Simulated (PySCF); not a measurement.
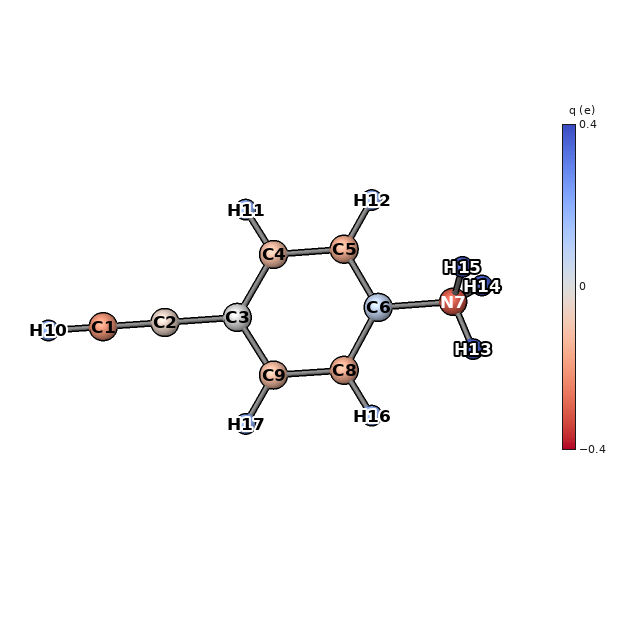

Atoms are coloured by their IAO charges. Charge +1, singlet. Computed geometry: PBE0-D3(BJ)/def2-SVP optimisation. No frequency run is at hand to confirm it as a minimum. Level of theory: PBE0/pcSseg-1 in chloroform (IEF-PCM) (PySCF 2.14.0).

Question: Which atom carries the highest charge (most positive or least negative)?

Answer: H14, H15 (0.36 e).

Question: And the lowest?

Answer: N7 (−0.31 e).

Give the IAO charges atom by atom.

| atom | value (e) |
| --- | --- |
| C1 | −0.20 |
| C2 | −0.04 |
| C3 | 0.00 |
| C4 | −0.12 |
| C5 | −0.16 |
| C6 | 0.07 |
| N7 | −0.31 |
| C8 | −0.15 |
| C9 | −0.12 |
| H10 | 0.23 |
| H11 | 0.19 |
| H12 | 0.18 |
| H13 | 0.35 |
| H14 | 0.36 |
| H15 | 0.36 |
| H16 | 0.18 |
| H17 | 0.19 |

Cost: the PBE0/pcSseg-1 NMR shielding run behind this (17 atoms in its input) took 92 s of wall time on one thread (processor not recorded).
